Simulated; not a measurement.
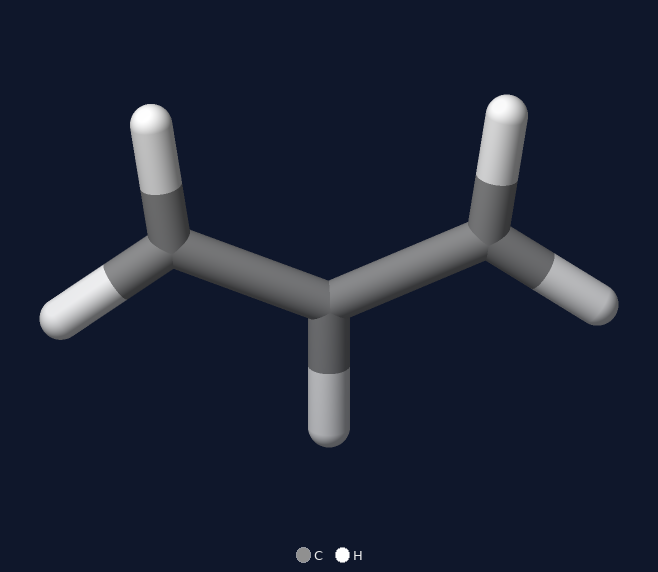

The species has charge −1 and is a spin singlet. The geometry was computed by an optimisation with PBE0-D4/def2-TZVPD. No frequency run is at hand to confirm it as a minimum. Level of theory: RKS B3LYP-D4/def2-TZVPPD.

What does the calculation give?

The species is C3H5(-).
- dispersion correction: −20.7 kJ/mol

Run time: the B3LYP-D4/def2-TZVPPD run behind this (8 atoms in its input) needed 1.2 s on 2 threads of Intel Xeon 6975P-C. The host was shared with other jobs. The program was a development build.
